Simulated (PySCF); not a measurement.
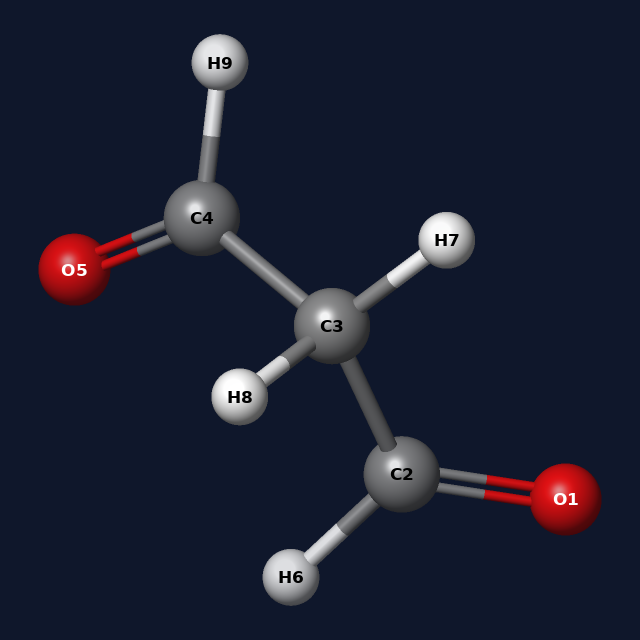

Geometry: a distorted geometry made from a computed GFN2-xTB structure, not a minimum. Electric field gradients from the ground-state density, PBE0/pcSseg-1 (PySCF 2.14.0), non-relativistic apart from any core potentials.

Give the largest field-gradient component, the quadrupole coupling constant and the asymmetry for 17O at O1 (Q = −25.6 mb), 17O at O5 (Q = −25.6 mb).

```tsv
atom	V_zz (a.u.)	e²qQ/h (MHz)	η
O1	−2.171	13.06	0.44
O5	−2.049	12.33	0.51
```

Timing: the PBE0/pcSseg-1 NMR shielding run behind this (9 atoms in its input) needed 6.2 s of wall time on one thread of Intel Xeon at 2.6 GHz, with a peak memory of 0.47 GiB. The host was shared with other jobs, which can slow a run.
